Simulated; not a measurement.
# RaGaSiH: geometry relaxation

The run: geometry relaxation of RaGaSiH (P3m1, 4 atoms in the cell). Method and program: DFT PBEsol, scalar-relativistic, plane waves, PAW, no spin polarisation.

The structure was built on a prototype by a generator; it need not be a known phase. It belongs to a series of runs on one base structure; here: volume 24.508 Å³/atom.

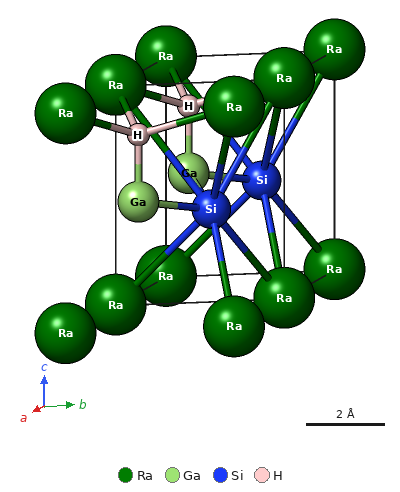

Fig. 1: The input geometry (ball-and-stick view of the cell of the calculation, repeated 2 × 1 × 1, seen slightly off an axis).

Input file
```yaml
crystal:
  lattice:
    - [4.4443629808, 0.0, 0.0]
    - [-2.2221814904, 3.848931245, 0.0]
    - [0.0, 0.0, 5.730831918]
  atoms:
    - { symbol: Ra, position: [0.0, 0.0, 0.0054188514] }
    - { symbol: Ga, position: [0.6666666667, 0.3333333333, 0.5499176721] }
    - { symbol: Si, position: [0.3333333333, 0.6666666667, 0.4628169265] }
    - { symbol: H, position: [0.6666666667, 0.3333333333, 0.8555465501] }
basis:
  ecutwfc: 600
  ecutrho_ratio: 5
kpoints:
  mp_grid: { grid: [6, 6, 4] }
hamiltonian:
  xc: pbesol
scf:
  occupations: { method: gaussian, width: 0.05 }
output:
  forces: true
  stress: true
  eigenvalues: true
relax:
  f_tol: 0.04
  max_steps: 40
  cell: { stress_tol: 0.4, fix: [volume] }
```

Machine: 4 threads of an Arm (aarch64) CPU, shared host.

Run as:
```bash
dft run input.yaml --threads 4 --pin off --max-ram 4096MiB --backend cpu --events-out ev --progress --plain --runs-dir out
```

What the program printed
```
Engine: dft, aarch64-unknown-linux-gnu
Pseudopotentials: kind: paw
Pseudopotential: Ra, paw, valence charge 20, recommended cutoff 540 eV (normal), Ra.paw
Pseudopotential: Ga, paw, valence charge 13, recommended cutoff 420 eV (normal), Ga.paw
Pseudopotential: Si, paw, valence charge 4, recommended cutoff 420 eV (normal), Si.paw
Pseudopotential: H, paw, valence charge 1, recommended cutoff 420 eV (normal), H.paw
Functional definition: PBEsol
  exchange = pbesol_x
  correlation = pbesol_c
Crystal: 4 atoms, lattice volume = 98.032 Å³
Basis set: ecut = 600 eV, 3245 PW (Γ), exchange–correlation on 80×80×108 points (8 copies of the dense FFT grid, shifted against one another)
Bands: 23, of which v1, the nominal top of the filled ones, is band 19 counted from 1 (18 counted from 0)
Symmetry: 6 space group operations
Space group: P3m1 (ITA 156), of the structure as read, at distance tolerance 4.6e-5 Å
k-points: 24 of 144 (time reversal used)
Non-local potential: Ra, projectors of the file, l = 0: 3, l = 1: 3, l = 2: 3, l = 3: 3
Non-local potential: Ga, projectors of the file, l = 0: 2, l = 1: 2, l = 2: 3, l = 3: 1
Non-local potential: Si, projectors of the file, l = 0: 2, l = 1: 2, l = 2: 2
Non-local potential: H, projectors of the file, l = 0: 2, l = 1: 1
PAW form: soft (Blöchl's): semilocal exchange-correlation on the pseudo side does not see the compensation charge
PAW frozen core: Ra, regenerated for the run's functional, and the local potential with it (the file was generated under x = pbe(κ = 0.804, μ = 0.2195149727645171), c = pbe(β = 0.06672455060314922))
PAW frozen core: Ga, regenerated for the run's functional, and the local potential with it (the file was generated under x = pbe(κ = 0.804, μ = 0.2195149727645171), c = pbe(β = 0.06672455060314922))
PAW frozen core: Si, regenerated for the run's functional, and the local potential with it (the file was generated under x = pbe(κ = 0.804, μ = 0.2195149727645171), c = pbe(β = 0.06672455060314922))
PAW one-centre angular grid: Ra, 590 points (default); XC on 64 Gauss nodes
PAW one-centre angular grid: Ga, 590 points (default); XC on 64 Gauss nodes
PAW one-centre angular grid: Si, 110 points (default); XC on 64 Gauss nodes
PAW one-centre angular grid: H, 110 points (default); XC on 64 Gauss nodes
Initial density: superposition of atomic densities (chi_scale 0.1, normalization cell, long waves kept (reshape's long-wave potential 0.01 eV rms))
Initial wavefunctions: pseudopotential atomic-orbital guess
Functional: x = pbesol(κ = 0.804, μ = 0.12345679012345678), c = pbesol(β = 0.046)
SCF iter   1: F=—  HF=-19568.386736 eV  |F-HF|=—  |Δ(HF+E_count)|=         —  Δρ=5.21e-2  dr2=3.91e0  ethr=3.10e-3  ⟨swp⟩=7.9  Hψ=2964  notcnv=0
preconditioner: auto → Kerker (q_TF=auto, 2.330 Å⁻¹)  [metal: Δε(μ)=0.034 eV  Ē_g=10.487 eV  σ=0.050 eV  W_gap=0.35  n_scr=22 (ndim 8)  ℏωp=19.1 eV  f_vac=0.000  D(μ)=0.40/eV (n_scr^D=0)]
SCF iter   2: F=—  HF=-19567.417692 eV  |F-HF|=—  |Δ(HF+E_count)|=   9.69e-1  Δρ=2.26e-2  dr2=1.08e0  ethr=3.10e-3  ⟨swp⟩=3.0  Hψ=1236  notcnv=0
preconditioner: auto → Resta (q_TF=auto, 2.330 Å⁻¹)  ε∞=3.7  [insulator: Δε(μ)=0.308 eV  Ē_g=11.639 eV  σ=0.050 eV  W_gap=0.59  n_scr=22 (ndim 8)  ℏωp=19.1 eV  f_vac=0.000  D(μ)=0.42/eV (n_scr^D=0)  ε∞_Penn≈3.7]
SCF iter   3: F=—  HF=-19567.036459 eV  |F-HF|=—  |Δ(HF+E_count)|=   3.81e-1  Δρ=1.16e-2  dr2=2.36e-1  ethr=2.85e-3  ⟨swp⟩=3.2  Hψ=1054  notcnv=0
SCF iter   4: F=—  HF=-19566.969578 eV  |F-HF|=—  |Δ(HF+E_count)|=   6.69e-2  Δρ=3.32e-3  dr2=9.65e-3  ethr=6.20e-4  ⟨swp⟩=3.1  Hψ=1243  notcnv=0
SCF iter   5: F=—  HF=-19566.972136 eV  |F-HF|=—  |Δ(HF+E_count)|=   2.56e-3  Δρ=1.01e-3  dr2=8.42e-4  ethr=2.54e-5  ⟨swp⟩=2.0  Hψ=966  notcnv=0
SCF iter   6: F=—  HF=-19566.971953 eV  |F-HF|=—  |Δ(HF+E_count)|=   1.83e-4  Δρ=1.65e-4  dr2=4.00e-5  ethr=2.22e-6  ⟨swp⟩=2.0  Hψ=864  notcnv=0
SCF iter   7: F=—  HF=-19566.972039 eV  |F-HF|=—  |Δ(HF+E_count)|=   8.57e-5  Δρ=1.11e-4  dr2=5.78e-6  ethr=1.05e-7  ⟨swp⟩=2.0  Hψ=864  notcnv=0
SCF iter   8: F=—  HF=-19566.972038 eV  |F-HF|=—  |Δ(HF+E_count)|=   9.72e-7  Δρ=1.40e-5  dr2=2.48e-7  ethr=1.52e-8  ⟨swp⟩=2.0  Hψ=828  notcnv=0
SCF iter   9: F=-19566.972038 eV  HF=-19566.972038 eV  |F-HF|=1.60e-9  |Δ(HF+E_count)|=   3.86e-8  Δρ=2.63e-6  dr2=6.42e-9  ethr=2.63e-10  ⟨swp⟩=6.9  Hψ=3207  notcnv=0
SCF 1 converged in 9 iterations: F = -19566.972038 eV  dr2 = 6.42e-9
  greatest PAW one-centre occupation: 0.994 electrons in one spin orbital (limit 2), on the Ra atom at site 0 (counted from 0), in its partial waves of l = 2
relax step   1: F+E_penalty+E_count = -19566.97203777 eV  Δ(F+E_penalty+E_count) = +0.000e0 eV  max|allowed force component| = 9.641e-2 eV/Å  Δτ_max = 0.0000 Å  P = -5.052 GPa  Ω = 98.032 Å³  fix = [volume]  reactions: volume -5.052 GPa  (9 SCF iters, dr2 threshold 1.00e-7 eV, accepted)
Basis set: ecut = 600 eV, 3269 PW (Γ), exchange–correlation on 80×80×108 points (8 copies of the dense FFT grid, shifted against one another)
Initial density: handed on by an earlier stage of this run
Initial wavefunctions: those handed on with the density
iter 1 solved again at ethr=1.48e-5 eV; its pass at ethr=3.10e-3 eV (dr2=5.63e-3 eV) is discarded
SCF iter   1: F=—  HF=-19566.974301 eV  |F-HF|=—  |Δ(HF+E_count)|=         —  Δρ=1.79e-3  dr2=5.89e-3  ethr=1.48e-5  ⟨swp⟩=1.6  Hψ=3361  notcnv=0
preconditioner: auto → Resta (q_TF=auto, 2.330 Å⁻¹)  ε∞=3.4  [insulator: Δε(μ)=0.282 eV  Ē_g=12.266 eV  σ=0.050 eV  W_gap=1.00  n_scr=22 (ndim 8)  ℏωp=19.1 eV  f_vac=0.000  D(μ)=0.00/eV (n_scr^D=0)  ε∞_Penn≈3.4]
SCF iter   2: F=—  HF=-19566.972847 eV  |F-HF|=—  |Δ(HF+E_count)|=   1.45e-3  Δρ=8.92e-4  dr2=9.99e-4  ethr=1.48e-5  ⟨swp⟩=2.0  Hψ=638  notcnv=0
SCF iter   3: F=—  HF=-19566.972553 eV  |F-HF|=—  |Δ(HF+E_count)|=   2.94e-4  Δρ=1.65e-4  dr2=2.62e-5  ethr=2.63e-6  ⟨swp⟩=2.2  Hψ=885  notcnv=0
SCF iter   4: F=—  HF=-19566.972612 eV  |F-HF|=—  |Δ(HF+E_count)|=   5.83e-5  Δρ=7.17e-5  dr2=4.54e-6  ethr=6.88e-8  ⟨swp⟩=2.0  Hψ=969  notcnv=0
SCF iter   5: F=—  HF=-19566.972610 eV  |F-HF|=—  |Δ(HF+E_count)|=   1.79e-6  Δρ=2.59e-5  dr2=5.33e-7  ethr=1.20e-8  ⟨swp⟩=2.0  Hψ=848  notcnv=0
SCF iter   6: F=-19566.972610 eV  HF=-19566.972610 eV  |F-HF|=1.26e-8  |Δ(HF+E_count)|=   1.37e-9  Δρ=6.58e-6  dr2=4.29e-8  ethr=1.05e-9  ⟨swp⟩=7.1  Hψ=2979  notcnv=0
SCF 2 converged in 6 iterations: F = -19566.972610 eV  dr2 = 4.29e-8
relax step   2: F+E_penalty+E_count = -19566.97260976 eV  Δ(F+E_penalty+E_count) = -5.720e-4 eV  max|allowed force component| = 6.391e-2 eV/Å  Δτ_max = 0.0334 Å  P = -5.184 GPa  Ω = 98.032 Å³  energy of the carried Pulay correction = +3.980e-19 eV  fix = [volume]  reactions: volume -5.184 GPa  (6 SCF iters, dr2 threshold 4.00e-7 eV, accepted)
Basis set: ecut = 600 eV, 3257 PW (Γ), exchange–correlation on 80×80×108 points (8 copies of the dense FFT grid, shifted against one another)
iter 1 solved again at ethr=8.30e-6 eV; its pass at ethr=3.10e-3 eV (dr2=3.15e-3 eV) is discarded
SCF iter   1: F=—  HF=-19566.974548 eV  |F-HF|=—  |Δ(HF+E_count)|=         —  Δρ=1.23e-3  dr2=3.22e-3  ethr=8.30e-6  ⟨swp⟩=2.0  Hψ=2973  notcnv=0
preconditioner: auto → Resta (q_TF=auto, 2.330 Å⁻¹)  ε∞=3.4  [insulator: Δε(μ)=0.300 eV  Ē_g=12.287 eV  σ=0.050 eV  W_gap=1.00  n_scr=22 (ndim 8)  ℏωp=19.1 eV  f_vac=0.000  D(μ)=0.00/eV (n_scr^D=0)  ε∞_Penn≈3.4]
SCF iter   2: F=—  HF=-19566.973778 eV  |F-HF|=—  |Δ(HF+E_count)|=   7.70e-4  Δρ=6.06e-4  dr2=4.81e-4  ethr=8.30e-6  ⟨swp⟩=2.0  Hψ=628  notcnv=0
SCF iter   3: F=—  HF=-19566.973655 eV  |F-HF|=—  |Δ(HF+E_count)|=   1.23e-4  Δρ=1.16e-4  dr2=9.58e-6  ethr=1.26e-6  ⟨swp⟩=2.0  Hψ=739  notcnv=0
SCF iter   4: F=—  HF=-19566.973726 eV  |F-HF|=—  |Δ(HF+E_count)|=   7.14e-5  Δρ=5.20e-5  dr2=2.01e-6  ethr=2.52e-8  ⟨swp⟩=2.0  Hψ=853  notcnv=0
SCF iter   5: F=-19566.973724 eV  HF=-19566.973724 eV  |F-HF|=1.19e-8  |Δ(HF+E_count)|=   1.69e-6  Δρ=1.70e-5  dr2=2.39e-7  ethr=6.72e-10  ⟨swp⟩=5.8  Hψ=3391  notcnv=0
SCF 3 converged in 5 iterations: F = -19566.973724 eV  dr2 = 2.39e-7
relax step   3: F+E_penalty+E_count = -19566.97372446 eV  Δ(F+E_penalty+E_count) = -1.115e-3 eV  max|allowed force component| = 2.159e-2 eV/Å  Δτ_max = 0.0262 Å  P = -5.162 GPa  Ω = 98.032 Å³  fix = [volume]  reactions: volume -5.162 GPa  (5 SCF iters, dr2 threshold 2.55e-7 eV, accepted)
Initial wavefunctions: pseudopotential atomic-orbital guess (no wavefunctions were taken with the density)
iter 1 solved again at ethr=1.42e-7 eV; its pass at ethr=3.10e-3 eV (dr2=5.41e-5 eV) is discarded
SCF iter   1: F=—  HF=-19566.973651 eV  |F-HF|=—  |Δ(HF+E_count)|=         —  Δρ=1.71e-5  dr2=2.36e-7  ethr=1.42e-7  ⟨swp⟩=3.3  Hψ=4517  notcnv=0
preconditioner: auto → Resta (q_TF=auto, 2.330 Å⁻¹)  ε∞=3.4  [insulator: Δε(μ)=0.294 eV  Ē_g=12.283 eV  σ=0.050 eV  W_gap=1.00  n_scr=22 (ndim 8)  ℏωp=19.1 eV  f_vac=0.000  D(μ)=0.00/eV (n_scr^D=0)  ε∞_Penn≈3.4]
SCF iter   2: F=—  HF=-19566.973724 eV  |F-HF|=—  |Δ(HF+E_count)|=   7.31e-5  Δρ=9.70e-6  dr2=8.37e-8  ethr=6.20e-10  ⟨swp⟩=3.0  Hψ=1123  notcnv=0
SCF iter   3: F=—  HF=-19566.973724 eV  |F-HF|=—  |Δ(HF+E_count)|=   3.16e-8  Δρ=3.94e-6  dr2=1.19e-8  ethr=2.20e-10  ⟨swp⟩=2.0  Hψ=857  notcnv=0
SCF iter   4: F=-19566.973724 eV  HF=-19566.973724 eV  |F-HF|=1.31e-10  |Δ(HF+E_count)|=   7.55e-9  Δρ=8.58e-7  dr2=9.58e-10  ethr=6.74e-12  ⟨swp⟩=4.7  Hψ=2869  notcnv=0
SCF 4 converged in 4 iterations: F = -19566.973724 eV  dr2 = 9.58e-10
relax step   4: F+E_penalty+E_count = -19566.97372381 eV  Δ(F+E_penalty+E_count) = +6.437e-7 eV  max|allowed force component| = 2.153e-2 eV/Å  Δτ_max = 0.0000 Å  P = -5.162 GPa  Ω = 98.032 Å³  fix = [volume]  reactions: volume -5.162 GPa  stress off target by 3.31e-2 GPa on what of the cell is left free  SCF on the basis re-selected at this cell (its energy is not comparable with the rows above)  (4 SCF iters)
```

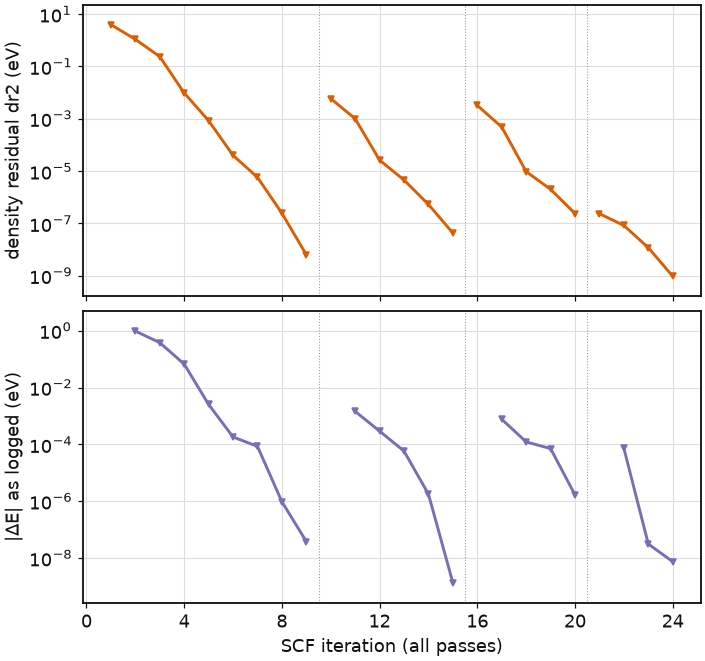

Fig. 2: Convergence of the self-consistent field: density residual dr2 and size of the energy change against the SCF iteration. The dotted lines part the SCF passes of the relaxation: geometry steps, rejected trials and re-solves on a re-selected basis. The passes take 9, 6, 5 and 4 iterations.

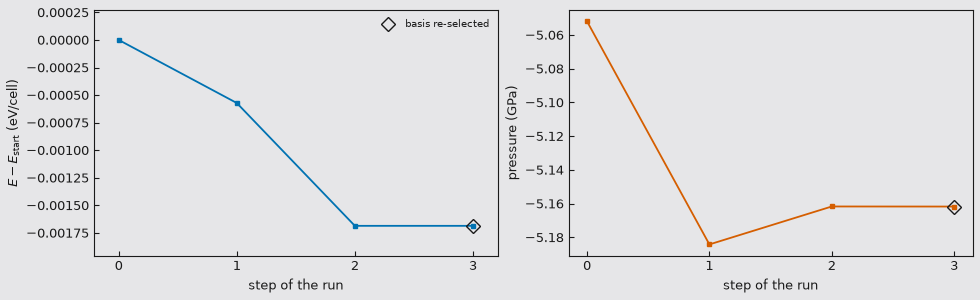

Fig. 3: Progress of the relaxation, step by step (the first geometry is step 0 here and step 1 in the log).

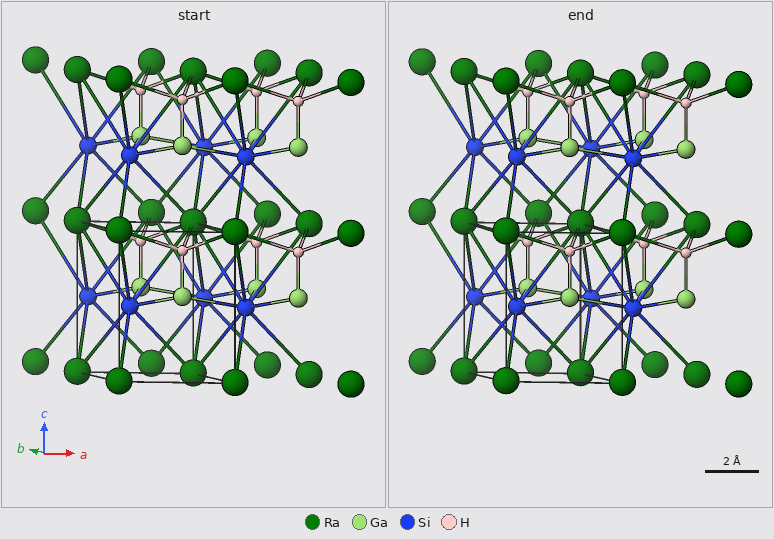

Fig. 4: Before (left) and after (right) the relaxation, at one scale (ball-and-stick view of the cell of the calculation, repeated 2 × 2 × 2, seen at an oblique angle). After 2 geometry steps the energy has fallen by 1.7 meV per cell of the calculation. Largest force component: 0.096 eV/Å at the start, 0.022 eV/Å at the end. Pressure: −5.05 GPa at the start and −5.16 GPa at the end. The atom that moves furthest relative to the cell is Ga2 (0.013 Å). By element the largest moves are Ga 0.013 Å, Ra 0.007 Å, H 0.007 Å, Si 0.001 Å. The drawn cell changes at constant volume: a = b 4.444 → 4.460 Å (+0.4 %), c 5.731 → 5.690 Å (−0.7 %). Among the contacts that change: Ra1–Si3 3.668 → 3.655 Å, Ga2–H4 1.752 → 1.759 Å, Ra1–H4 2.706 → 2.713 Å, Ga2–Si3 2.614 → 2.620 Å. The space group stays P3m1 (No. 156). A last SCF at the same geometry on a re-selected plane-wave basis shifts the energy by next to nothing (0.0 meV per cell of the calculation). (Atoms are counted from 1 in the order of the input.)

```
basis re-selected at this cell: Δ(F+E_penalty+E_count) = +6.437e-7 eV, ΔP = -0.000 GPa vs the last step (what re-selecting the basis moved, of the pressure what is left beyond the Pulay correction that the steps carried, after the strain that the cell walked since its last selection, with what the two solves' SCF thresholds leave and, on support functions, any second-order correction that the steps lacked; it is no measure of the basis error at this ecutwfc). This SCF's stress stands 3.31e-2 GPa from its target on what of the cell is left free (relax.cell.stress_tol is 4.00e-1 GPa) and its largest allowed force component is 2.15e-2 eV/Å (relax.f_tol is 4.00e-2 eV/Å): within both
SCF converged after 4 iterations
Free energy (F): -19566.973724 eV
Harris-Foulkes:  -19566.973724 eV  (|F-HF|=1.31e-10)
Internal energy: -19566.973724 eV  (E = F + TS)
E sigma→0 (E₀):  -19566.973724 eV
Entropy (-TS):   -0.000000 eV (-0.000 meV/atom)
Fermi energy:    7.927842 eV
--- Per-component energies (eV) ---
  E_band       = -645.625650
  E_kinetic    = 489.817079
  E_local      = -5289.126815  (includes V_loc(G=0)·N_el)
  E_nonlocal   = 940.085639
  E_hartree    = 2179.496626
  E_xc         = -724.068044
  E_vxc        = -309.663041  (∫ρ·V_xc dr)
  E_paw        = -13708.077948  (= ΣΔE_a)
  E_vpaw       = -835.732552  (= ΣTr[D̂ρ^β])
  E_aug_tail   = 0.000233  (compensation charges beyond the density's cutoff)
  E_ewald      = -3456.213246
  E_core_change = 1.112753  (= ΣΔE_core)
  E_smearing   = -0.000000  (= −TS)
  E_closure    = -0.000000  (closes the sum)
  Σ components = -19566.973724   (vs F -19566.973724, Δ=0.00e0)
--- Forces (eV/Å), atoms counted from 1 ---
  atom   1  Ra    -0.00000000     0.00000000    -0.00227220
  atom   2  Ga     0.00000000    -0.00000000    -0.00526661
  atom   3  Si    -0.00000000     0.00000000    -0.01399708
  atom   4  H      0.00000000     0.00000000     0.02152853
  max |Σ_I F_I| component: 7.36e-6 eV/Å
--- Stress (GPa, compression-positive) ---
       -5.178274      -0.000000      -0.000000
       -0.000000      -5.178274      -0.000000
       -0.000000      -0.000000      -5.128686
  P = ⅓ Tr σ = -5.1617 GPa (-51.617 kbar)
--- Band table (eV; the first three rows and the last of 24) ---
  k-point 0: bands = ["-55.7405", "-55.7369", "-55.7369", "-55.7320", "-55.7320", "-21.7995", "-6.6618", "-6.5898", "-6.5898", "-6.5687", "-6.5687", "-3.7098", "-3.2804", "-3.2804", "-1.0946", "3.6714", "6.7142", "7.5447", "7.5447", "8.2067", "10.9983", "10.9983", "11.3176"]
  k-point 1: bands = ["-55.7405", "-55.7369", "-55.7369", "-55.7320", "-55.7320", "-21.7992", "-6.6611", "-6.5899", "-6.5899", "-6.5688", "-6.5688", "-3.8539", "-3.2777", "-3.2777", "-0.7072", "3.1452", "7.0803", "7.6513", "7.6513", "8.2640", "10.3572", "10.3572", "10.5093"]
  k-point 2: bands = ["-55.7405", "-55.7369", "-55.7369", "-55.7320", "-55.7320", "-21.7989", "-6.6605", "-6.5900", "-6.5900", "-6.5689", "-6.5689", "-3.9767", "-3.2749", "-3.2749", "-0.2692", "2.5985", "7.5991", "7.7778", "7.7778", "8.0723", "9.9515", "9.9515", "10.2147"]
  k-point 23: bands = ["-55.7404", "-55.7369", "-55.7369", "-55.7320", "-55.7320", "-21.7658", "-6.6511", "-6.5979", "-6.5880", "-6.5709", "-6.5639", "-3.8926", "-3.7355", "-3.5720", "1.2430", "1.2621", "5.0289", "5.6618", "7.5294", "10.3168", "11.3678", "11.5787", "12.0481"]
--- Relaxed structure (3 steps of the walk, 3 accepted, 1 SCFs on fresh bases) ---
  F+E_penalty+E_count = -19566.97372381 eV   max|allowed force component| = 2.153e-2 eV/Å   (the final SCF, on the basis selected at the relaxed cell)
  cell:  # Å, volume = 98.0319 Å³
    - [4.460255960089169, -1.2375696003938943e-34, 6.187848001969472e-35]
    - [-2.2301279800445846, 3.8626949688181718, 2.264909563477608e-35]
    - [7.978987536947521e-35, 7.978987536947521e-35, 5.690063978345278]
  atoms:
    - { symbol: Ra, position: [-3.238150488543893e-17, -1.8503717076008884e-17, 0.00668471776728724] }
    - { symbol: Ga, position: [0.6666666666666666, 0.3333333333333333, 0.547587204067549] }
    - { symbol: Si, position: [0.3333333333333333, 0.6666666666666667, 0.4626253890033105] }
    - { symbol: H, position: [0.6666666666666666, 0.3333333333333333, 0.8568026892618537] }
```

Trajectory as extended XYZ (Å, eV, eV/Å), 4 frames, from step=1 to step=4
```
4
Lattice="4.4444 0.0000 0.0000 -2.2222 3.8489 0.0000 0.0000 0.0000 5.7308" Properties=species:S:1:pos:R:3:forces:R:3 step=1 energy=-19566.97204 pressure_GPa=-5.05
Ra    0.0000    0.0000    0.0311    0.0000   0.0000   0.0217
Ga    2.2222    1.2830    3.1515    0.0000   0.0000  -0.0964
Si    0.0000    2.5660    2.6523    0.0000   0.0000   0.0026
H     2.2222    1.2830    4.9030    0.0000   0.0000   0.0721
4
Lattice="4.4608 0.0000 0.0000 -2.2304 3.8632 0.0000 0.0000 0.0000 5.6886" Properties=species:S:1:pos:R:3:forces:R:3 step=2 energy=-19566.97261 pressure_GPa=-5.18
Ra    0.0000    0.0000    0.0640    0.0000   0.0000  -0.0616
Ga    2.2304    1.2877    3.1050    0.0000   0.0000   0.0639
Si    0.0000    2.5755    2.6208    0.0000   0.0000   0.0040
H     2.2304    1.2877    4.8688    0.0000   0.0000  -0.0062
4
Lattice="4.4603 0.0000 0.0000 -2.2301 3.8627 0.0000 0.0000 0.0000 5.6901" Properties=species:S:1:pos:R:3:forces:R:3 step=3 energy=-19566.97372 pressure_GPa=-5.16
Ra    0.0000    0.0000    0.0380    0.0000   0.0000  -0.0025
Ga    2.2301    1.2876    3.1158    0.0000   0.0000  -0.0052
Si    0.0000    2.5751    2.6324    0.0000   0.0000  -0.0140
H     2.2301    1.2876    4.8753    0.0000   0.0000   0.0216
4
Lattice="4.4603 0.0000 0.0000 -2.2301 3.8627 0.0000 0.0000 0.0000 5.6901" Properties=species:S:1:pos:R:3:forces:R:3 step=4 energy=-19566.97372 pressure_GPa=-5.16
Ra    0.0000    0.0000    0.0380    0.0000   0.0000  -0.0023
Ga    2.2301    1.2876    3.1158    0.0000   0.0000  -0.0053
Si    0.0000    2.5751    2.6324    0.0000   0.0000  -0.0140
H     2.2301    1.2876    4.8753    0.0000   0.0000   0.0215
```

Key numbers

| quantity | value |
| --- | --- |
| outcome | converged |
| space group (tolerance 0.01 Å) | P3m1 (156) |
| electrons treated | 38 |
| free energy | −19566.9737 eV |
| Fermi energy | 7.928 eV |
| gap on the k-point mesh | 0.29 eV |
| pressure | −5.16 GPa |
| final volume | 98.03 Å³ |
| largest force (length of the vector) at the end | 0.022 eV/Å |
| final cell | a = 4.460 Å, b = 4.460 Å, c = 5.690 Å, α = 90.00°, β = 90.00°, γ = 120.00° |
| wall time | 11 s (CPU time 38 s) |
| peak memory | 0.63 GiB |

Remarks

Spin–orbit coupling is left out, which matters for Ra. The cell is under a tension of 5.2 GPa at this level, so it is not at its equilibrium volume.
